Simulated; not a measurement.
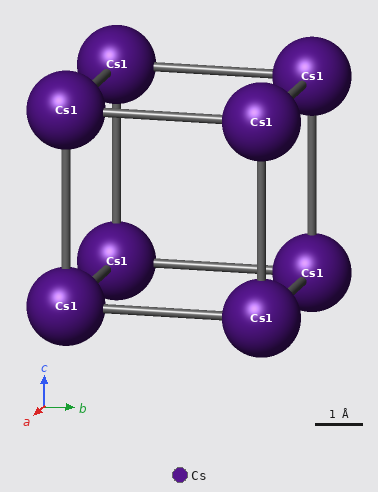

The input geometry (ball-and-stick view of the cell of the calculation, seen slightly off an axis; atoms are numbered from 1 in the order of the input). An atom can appear more than once, as a periodic image. Near neighbours in the periodic cell (some may lie outside the picture): Cs has 6 Cs at 4.36 Å.

# Single-point calculation, with input and output: Cs

- system: Cs (1 atom in the cell)
- method: DFT, LDA, plane waves, PAW, no spin polarisation

Figures and captions count atoms from 1; the log counts them from 0 in places.

The program's output
```
Warning: scf.convergence.dr2_threshold = 1e-6 eV is looser than this run's default, which is 1e-7 eV or tighter. The error in the forces grows as the threshold's square root, so leave the key out unless less accurate forces are enough
Warning: output.stress: scf.convergence.dr2_threshold = 1e-6 eV is looser than the 1e-10 eV advised for a printed stress (1e-10 eV for each atom of the cell: 1). What an SCF threshold leaves in a stress goes as its square root, and in the free energy as the threshold itself, and one threshold admits the most on a small cell: of the crystals measured, under no hybrid functional and no lock of the moments, on runs that ended without the residual-converged pass, on stresses that held no estimate of that error, the worst erred by over 100 MPa in a component at 1e-7 eV an atom and by under 5 at 1e-10. Set scf.convergence.dr2_threshold to 1e-10 eV or tighter. The threshold is an SCF's pass mark: one that does not reach it within its budget of iterations ends unconverged, or closes short of it on a stop that the run arms, and scf.convergence.dr2_threshold's page says what that costs each kind of run
Engine: dft, x86_64-unknown-linux-gnu
Pseudopotentials: kind: paw
Pseudopotential: Cs, paw, valence charge 9, recommended cutoff 420 eV (normal), Cs.paw
Functional definition: SPW92
  exchange = slater_x
  correlation = pw_c
Crystal: 1 atoms, lattice volume = 82.908 Å³
Basis set: ecut = 420 eV, 1647 PW (Γ), exchange–correlation on 120×120×120 points (64 copies of the dense FFT grid, shifted against one another)
Bands: 9, of which v1, the nominal top of the filled ones, is band 5 counted from 1 (4 counted from 0)
Symmetry: 48 space group operations
Space group: Pm-3m (ITA 221), of the structure as read, at distance tolerance 4.4e-5 Å
k-points: 35 of 512
Non-local potential: Cs, projectors of the file, l = 0: 3, l = 1: 2, l = 2: 2, l = 3: 2
PAW form: soft (Blöchl's): semilocal exchange-correlation on the pseudo side does not see the compensation charge
PAW frozen core: Cs, regenerated for the run's functional, and the local potential with it (the file was generated under x = pbe(κ = 0.804, μ = 0.2195149727645171), c = pbe(β = 0.06672455060314922))
PAW one-centre angular grid: Cs, 194 points (default); XC on 64 Gauss nodes
Initial density: superposition of atomic densities (neutral atoms: chi_scale 0, normalization atom), corrected by the library's trained network
Initial wavefunctions: pseudopotential atomic-orbital guess
Functional: x = slater, c = lda
SCF iter   1: F=—  HF=-5504.751871 eV  |F-HF|=—  |Δ(HF+E_count)|=         —  Δρ=2.60e-3  dr2=4.05e-3  ethr=1.77e-3  ⟨swp⟩=6.1  Hψ=2609  notcnv=0
SCF iter   2: F=—  HF=-5504.750349 eV  |F-HF|=—  |Δ(HF+E_count)|=   1.52e-3  Δρ=1.29e-3  dr2=9.20e-4  ethr=4.50e-5  ⟨swp⟩=2.5  Hψ=748  notcnv=0
SCF iter   3: F=—  HF=-5504.749916 eV  |F-HF|=—  |Δ(HF+E_count)|=   4.33e-4  Δρ=1.43e-4  dr2=1.68e-5  ethr=1.02e-5  ⟨swp⟩=2.0  Hψ=455  notcnv=0
SCF iter   4: F=—  HF=-5504.749910 eV  |F-HF|=—  |Δ(HF+E_count)|=   6.05e-6  Δρ=2.47e-5  dr2=1.93e-6  ethr=1.86e-7  ⟨swp⟩=1.7  Hψ=339  notcnv=0
iter 5 did not close the SCF: its close was put off for the readings that it lacked (scf_convergence_deferred on its scf_iter line)
SCF iter   5: F=-5504.749909 eV  HF=-5504.749909 eV  |F-HF|=4.17e-8  |Δ(HF+E_count)|=   5.05e-7  Δρ=9.41e-6  dr2=2.41e-7  ethr=2.14e-8  ⟨swp⟩=2.1  Hψ=429  notcnv=0
SCF iter   6: F=-5504.749909 eV  HF=-5504.749909 eV  |F-HF|=7.11e-9  |Δ(HF+E_count)|=   3.56e-8  Δρ=3.16e-6  dr2=9.21e-9  ethr=2.67e-9  ⟨swp⟩=5.7  Hψ=1671  notcnv=0
SCF 1 converged in 6 iterations: F = -5504.749909 eV  dr2 = 9.21e-9
  greatest PAW one-centre occupation: 0.934 electrons in one spin orbital (limit 2), on the Cs atom at site 0 (counted from 0), in its partial waves of l = 0
SCF converged after 6 iterations
Free energy (F): -5504.749909 eV
Harris-Foulkes:  -5504.749909 eV  (|F-HF|=7.11e-9)
Internal energy: -5504.694323 eV  (E = F + TS)
E sigma→0 (E₀):  -5504.722116 eV
Entropy (-TS):   -0.055587 eV (-55.587 meV/atom)
Fermi energy:    3.607527 eV
--- Per-component energies (eV) ---
  E_band       = -79.931677
  E_kinetic    = 141.820146
  E_local      = -344.703207  (includes V_loc(G=0)·N_el)
  E_nonlocal   = 32.834137
  E_hartree    = 119.379456
  E_xc         = -171.789208
  E_vxc        = -125.285068  (∫ρ·V_xc dr)
  E_paw        = -4903.033925  (= ΣΔE_a)
  E_vpaw       = -23.356526  (= ΣTr[D̂ρ^β])
  E_aug_tail   = -0.000001  (compensation charges beyond the density's cutoff)
  E_ewald      = -379.472276
  E_core_change = 0.270556  (= ΣΔE_core)
  E_smearing   = -0.055587  (= −TS)
  E_closure    = 0.000000  (closes the sum)
  Σ components = -5504.749909   (vs F -5504.749909, Δ=0.00e0)
--- Forces (eV/Å), atoms counted from 1 ---
  atom   1  Cs     0.00000000    -0.00000000     0.00000000
  max |Σ_I F_I| component: 1.81e-31 eV/Å
--- Stress (GPa, compression-positive) ---
        0.513564      -0.000000       0.000000
       -0.000000       0.513564       0.000000
        0.000000       0.000000       0.513564
  P = ⅓ Tr σ = 0.5136 GPa (5.136 kbar)
--- Band table (eV; the first three rows and the last of 35) ---
  k-point 0: bands = ["-20.3541", "-6.8458", "-6.8458", "-6.8458", "1.6469", "4.7246", "4.7246", "9.0433", "9.0433"]
  k-point 1: bands = ["-20.3487", "-6.9367", "-6.8380", "-6.8380", "1.8396", "4.7926", "4.8765", "8.3705", "8.3705"]
  k-point 2: bands = ["-20.3354", "-7.1448", "-6.8190", "-6.8190", "2.3391", "4.9738", "5.1026", "7.5813", "7.5813"]
  k-point 34: bands = ["-20.2442", "-7.2490", "-7.2490", "-7.2490", "4.4234", "4.4234", "4.4234", "6.9140", "9.2855"]
--- Löwdin populations: 1 site ---
  site symbol       q [e]
     0     Cs      8.8408
  spilling = 0.017691 (of n_electrons = 9.000000)
```

File populations.tsv
```
# site	symbol	l	j	q
# orbitals = lowdin
# n_electrons = 9.000000
# spilling = 0.017691
0	Cs	0_5S	-	1.962440
0	Cs	0_6S	-	0.904769
0	Cs	1_5P	-	5.973575
```

File rho_z.tsv
```
# z_ang	rho[e/angstrom^3]
# format = dft-planar-average/11
# lattice	4.360453338	0.000000000	0.000000000
# lattice	0.000000000	4.360453338	0.000000000
# lattice	0.000000000	0.000000000	4.360453338
# sites	1
# site	55	0.000000000	0.000000000	0.000000000
0.000000	2.376030e-1
0.145348	2.376249e-1
0.290697	2.355109e-1
0.436045	2.256799e-1
0.581394	2.028965e-1
0.726742	1.675244e-1
0.872091	1.267625e-1
1.017439	8.969183e-2
1.162788	6.161327e-2
1.308136	4.286891e-2
1.453484	3.124155e-2
1.598833	2.431841e-2
1.744181	2.032061e-2
1.889530	1.810963e-2
2.034878	1.701140e-2
2.180227	1.668064e-2
2.325575	1.701140e-2
2.470924	1.810963e-2
2.616272	2.032061e-2
2.761620	2.431841e-2
2.906969	3.124155e-2
3.052317	4.286891e-2
3.197666	6.161327e-2
3.343014	8.969183e-2
3.488363	1.267625e-1
3.633711	1.675244e-1
3.779060	2.028965e-1
3.924408	2.256799e-1
4.069756	2.355109e-1
4.215105	2.376249e-1
```

File v_z.tsv
```
# z_ang	v_es[eV]	v_tot[eV]
# format = dft-planar-average/11
# xc	lda
# density_cutoff_ev	1680
# datasets	Cs=:simpson_from_first_knot:soft:shift=-2374206
# lattice	4.360453338	0.000000000	0.000000000
# lattice	0.000000000	4.360453338	0.000000000
# lattice	0.000000000	0.000000000	4.360453338
# sites	1
# site	55	0.000000000	0.000000000	0.000000000
0.000000	-2.257604e0	-1.142698e1
0.145348	-2.170275e0	-1.126154e1
0.290697	-1.899987e0	-1.075798e1
0.436045	-1.418964e0	-9.903839e0
0.581394	-6.904360e-1	-8.703620e0
0.726742	3.041970e-1	-7.191553e0
0.872091	1.498945e0	-5.473880e0
1.017439	2.697978e0	-3.768899e0
1.162788	3.651394e0	-2.346733e0
1.308136	4.297575e0	-1.290274e0
1.453484	4.757334e0	-4.913139e-1
1.598833	5.096405e0	1.127827e-1
1.744181	5.341542e0	5.517435e-1
1.889530	5.508303e0	8.477481e-1
2.034878	5.605655e0	1.018015e0
2.180227	5.637546e0	1.073329e0
2.325575	5.605655e0	1.018015e0
2.470924	5.508303e0	8.477481e-1
2.616272	5.341542e0	5.517435e-1
2.761620	5.096405e0	1.127827e-1
2.906969	4.757334e0	-4.913139e-1
3.052317	4.297575e0	-1.290274e0
3.197666	3.651394e0	-2.346733e0
3.343014	2.697978e0	-3.768899e0
3.488363	1.498945e0	-5.473880e0
3.633711	3.041970e-1	-7.191553e0
3.779060	-6.904360e-1	-8.703620e0
3.924408	-1.418964e0	-9.903839e0
4.069756	-1.899987e0	-1.075798e1
4.215105	-2.170275e0	-1.126154e1
```

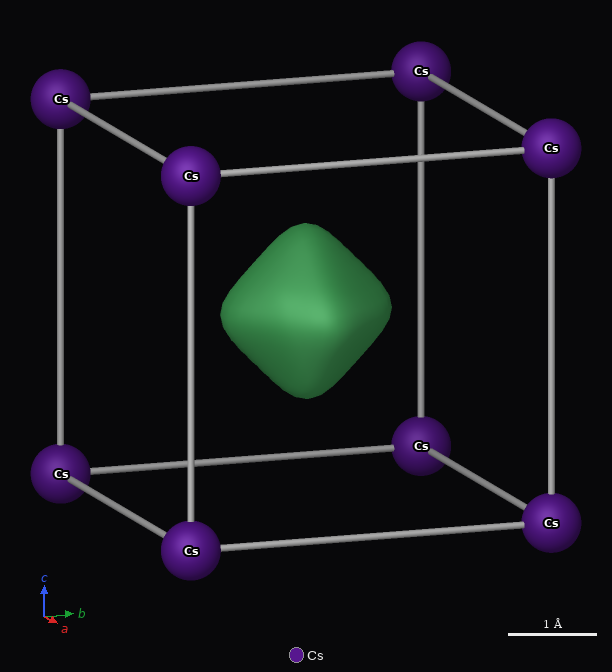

Isosurface of the electron localisation function at 0.4 (green), seen slightly off an axis. Only the valence region is drawn (cores and ρ < 0.01 e/Å³ removed). Sticks mark near contacts. The outline is the cell set on symmetry axes. Along the contacts the grid gives the following. Cs–Cs (4.36 Å): the ELF is about 0.05 at the midpoint (no localised pair between them). In a PAW calculation such maps are meaningful between the atoms, not at the nuclei.

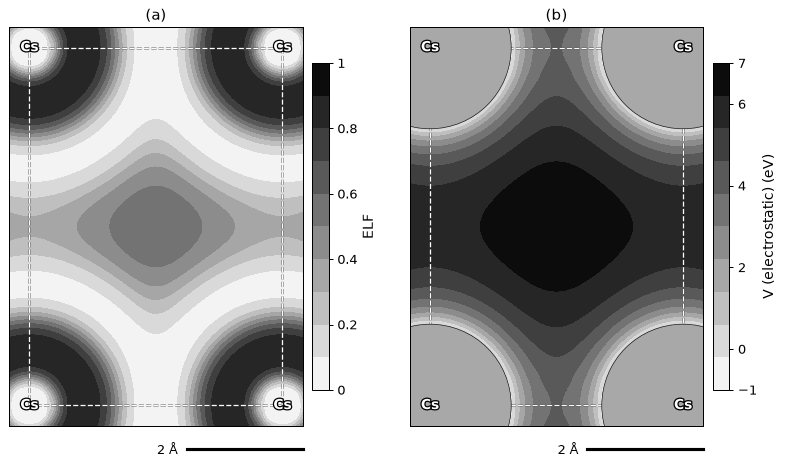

(a) electron localisation function; (b) electrostatic potential energy of an electron on the (011) plane of the conventional cell. Grey discs, where drawn, cover atomic cores. Cs–Cs (4.36 Å): the ELF is about 0.05 at the midpoint; no shared electron pair. The strong features right at Cs lie inside the PAW spheres (semicore, d or f shells) and say nothing about bonding. Outside the cores the potential energy rises away from the atoms and is highest about 3.8 Å from the nearest atoms; outside the discs it spans about 7 eV, and its zero is arbitrary.

The run was set up as follows.

The input
```yaml
crystal:
  lattice:
    - [4.3604533378, 0.0, 0.0]
    - [0.0, 4.3604533378, 0.0]
    - [0.0, 0.0, 4.3604533378]
  atoms:
    - { symbol: Cs, position: [0.0, 0.0, 0.0] }
kpoints:
  mp_grid: { grid: [8, 8, 8] }
scf:
  occupations: { method: fermi_dirac, width: 0.1 }
  mixing: { preconditioner: kerker }
  convergence: { dr2_threshold: 1.0e-06 }
hamiltonian:
  xc: lda
  pseudopotentials: { kind: paw }
output:
  forces: true
  stress: true
  eigenvalues: true
  populations: true
  write_density: true
  write_potential: true
  elf: true
  volumetric_format: npy
basis:
  xc_grid: 4
```

Run as:
```bash
dft run input.yaml --threads 1 --pin off --max-ram 2048MiB --backend cpu --events-out ev --progress --plain --runs-dir out
```

Key numbers

| quantity | value |
| --- | --- |
| outcome | converged |
| space group (tolerance 0.01 Å) | Pm-3m (221) |
| electrons treated | 9 |
| free energy | −5504.7499 eV |
| Fermi energy | 3.608 eV |
| pressure | 0.51 GPa |
| largest force (length of the vector) | under 0.001 eV/Å |
| hardware | 1 thread of Intel Xeon (Granite Rapids), 32 GiB of memory available, shared host |
| wall time | 1.2 s |
| peak memory | 0.38 GiB |

Notes

Settings chosen away from the usual ones: basis.xc_grid = 4, scf.mixing.preconditioner = "kerker", scf.convergence.dr2_threshold = 1e-06. Warnings of the run: the SCF threshold is loose for the printed forces; the SCF threshold is looser than advised for the printed stress.
